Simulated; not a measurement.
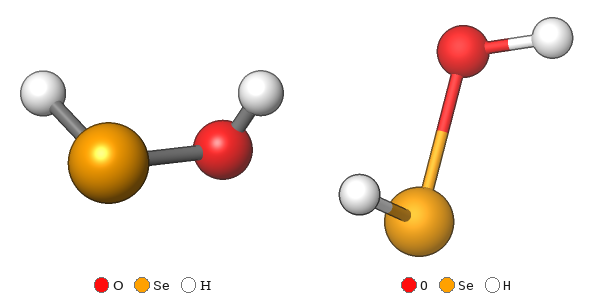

Two views of one molecule.

The geometry was computed by an optimisation with PBE0-D4/def2-TZVP. No frequency run is at hand to confirm it as a minimum.

Question: What is the molecular formula?

Answer: H₂OSe, 4 atoms: 2 hydrogen, 1 oxygen and 1 selenium.

Question: How many bonds of each kind are drawn?

Answer: 1 O–Se, 1 O–H, 1 Se–H. Sticks follow a distance rule.

Question: Which point group does it belong to?

Answer: C1.

The parts below concern this one geometry. Atoms keep their numbers from picture to picture.

**Shape**

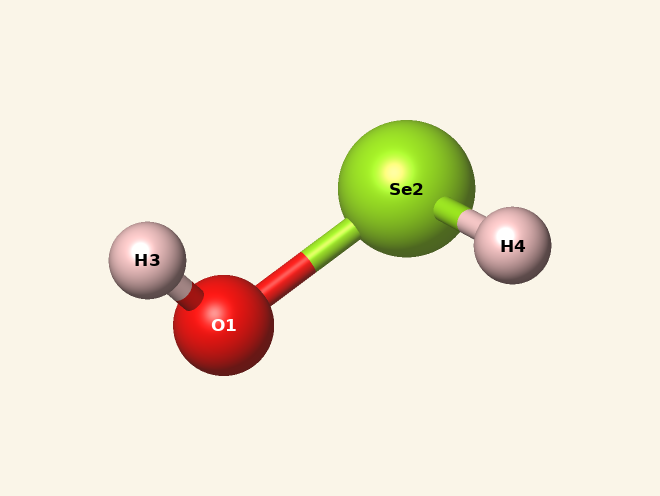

The atoms are numbered. No frequency run is at hand to confirm it as a minimum.

Estimate the angles Se2–O1–H3, O1–Se2–H4.

| angle | degrees |
| --- | --- |
| Se2–O1–H3 | 106.6 |
| O1–Se2–H4 | 96.7 |

**Dipole moment**

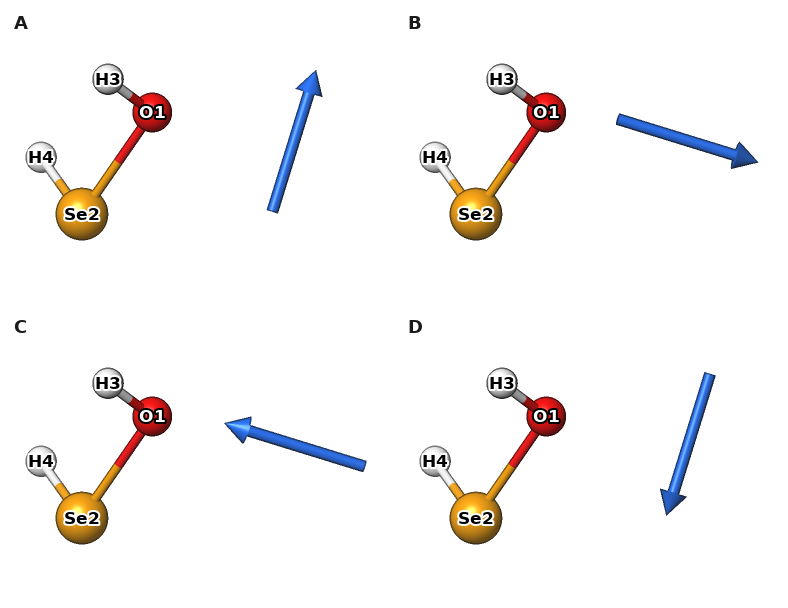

The same molecule four times, each with an arrow. No frequency run is at hand to confirm it as a minimum. Method: RKS PBE0-D4/def2-TZVP.

Question: Which arrow points along the dipole moment, from the negative to the positive end?

Answer: C. The dipole moment is 1.63 D; it points from the side of O1 to the side of H4 (the outermost atoms at the two ends).

**Electronic properties**

No frequency run is at hand to confirm it as a minimum. Method: RKS PBE0-D4/def2-TZVPP.

What does the calculation give?

- HOMO energy (Kohn–Sham orbital): −6.87 eV
- LUMO energy (Kohn–Sham orbital): −1.22 eV
- HOMO–LUMO gap: 5.65 eV

**Charges**

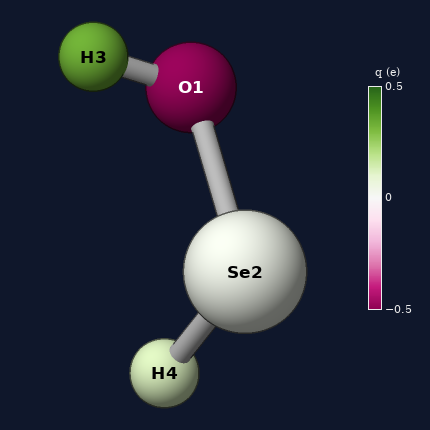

Atoms are coloured by their Mulliken charges. No frequency run is at hand to confirm it as a minimum. Properties computed with RKS PBE0-D4/def2-TZVP.

Question: Which atom carries the highest charge (most positive or least negative)?

Answer: H3 (0.33 e).

Question: And the lowest?

Answer: O1 (−0.48 e).

Give the Mulliken charges atom by atom.

```json
{"atom": "O1", "value (e)": "−0.48"}
{"atom": "Se2", "value (e)": "0.03"}
{"atom": "H3", "value (e)": "0.33"}
{"atom": "H4", "value (e)": "0.12"}
```

Mulliken values depend strongly on the basis set and can even reverse the polarity of a bond.

Wall time of the runs with 4 atoms in the input: PBE0-D4/def2-TZVPP, 0.9 s; PBE0-D4/def2-TZVP, 7.5 s. They ran on 2 threads of Arm Neoverse V1. Launch command: `dft run in.yaml --threads 2 --pin off --events-out ev --progress --plain --max-ram 4352MiB`. Each time covers all that its run computed. The hosts were shared, and the program was a development build.
